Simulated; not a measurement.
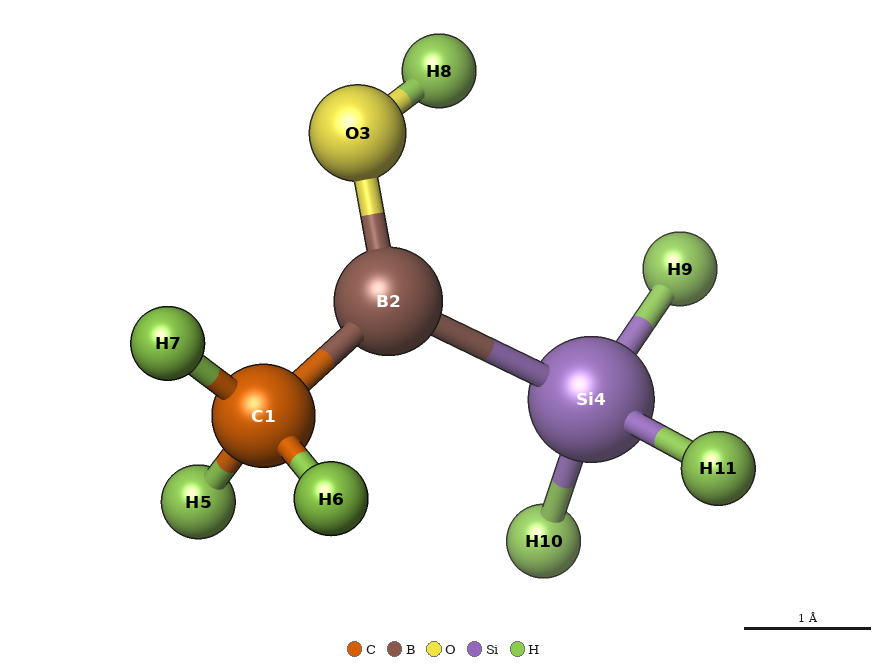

Orthographic view with a scale bar. Computed geometry: PBE-D4/def2-SVP optimisation. No frequency run is at hand to confirm it as a minimum.

Reconstruct the coordinates (Å) as seen: x to the right, y up, z towards the viewer, origin at the mean of the atomic positions.

```xyz
11
CH7BOSi
C   -1.29  -0.46   0.94
B   -0.30   0.46   0.14
O   -0.54   1.80   0.12
Si   1.33  -0.33  -0.85
H   -1.82  -1.15   0.24
H   -0.75  -1.12   1.65
H   -2.06   0.12   1.49
H    0.11   2.30  -0.41
H    2.04   0.72  -1.68
H    0.95  -1.46  -1.77
H    2.34  -0.88   0.13
```

The run behind this (11 atoms in its input) took 33 s on 2 threads of Intel Xeon Platinum 8259CL. The host was shared, and the program was a development build.
